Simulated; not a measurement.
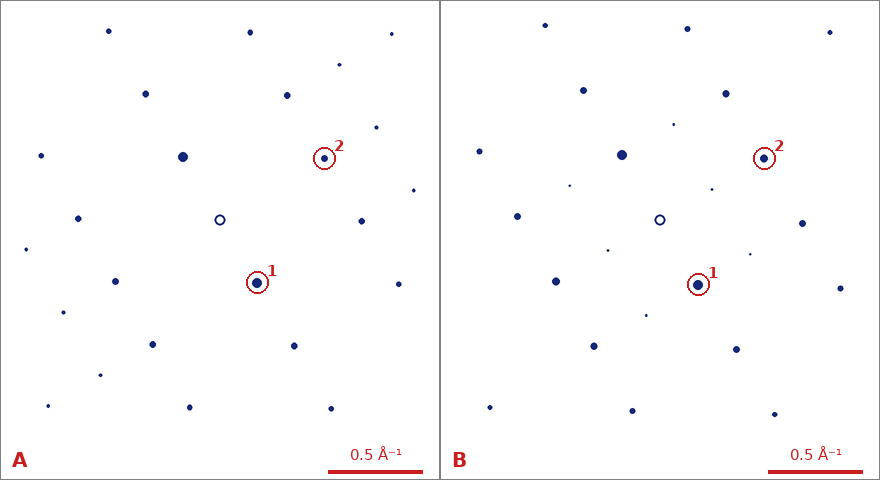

Kinematic electron diffraction patterns (200 kV, B = 0.5 Å², same scale) along [1-10] of the run's own cell, for the start and the end of one relaxation of GaAs3 with DFT PBE, scalar-relativistic, plane waves, PAW. k mesh 6×6×8. The start is a generated model structure, and the relaxation ends in the nearest stationary point of its symmetry, not necessarily the ground state. Spot 1 is 0 0 -2 and spot 2 is 2 2 0 in both.

Start structure:

```
CELL_PARAMETERS angstrom
6.15699 0.00000 0.00000
-3.07849 5.33211 0.00000
0.00000 0.00000 4.94193
ATOMIC_POSITIONS crystal
Ga 0.33333 0.66667 0.25000
Ga 0.66667 0.33333 0.75000
As 0.83300 0.66600 0.25000
As 0.16700 0.83300 0.75000
As 0.33400 0.16700 0.25000
As 0.16700 0.33400 0.75000
As 0.83300 0.16700 0.25000
As 0.66600 0.83300 0.75000
```

> Which pattern belongs to the start structure, and which to the relaxed one?

B is the start: its cell gives d(1) = 2.471 Å, d(2) = 1.539 Å and an angle of 90.0°. A is the relaxed structure, with d(1) = 2.546 Å (+3.0 %), d(2) = 1.534 Å (-0.3 %) and 90.0°.

> Summarise the relaxation behind the change.

The volume changed by +2.3 % to 20.76 Å³ an atom; with the mean shift removed, the atoms moved by up to 0.22 Å relative to the cell; the space group stayed P6_3/mmc (No. 194); the free energy fell by 41 meV an atom. Relaxed cell: a = 6.137 Å, b = 6.137 Å, c = 5.091 Å, α = 90.00°, β = 90.00°, γ = 120.00°.

The PBE cell relaxation behind this (8 atoms in its input) took 4.5 min of wall time on one thread of Arm Neoverse V2, with a peak memory of 0.62 GiB. Command: `dft run input.yaml --threads 1 --pin off --max-ram 2560MiB --backend cpu --events-out ev --progress --plain --runs-dir out`. The host was shared with other jobs. The program was a development build.
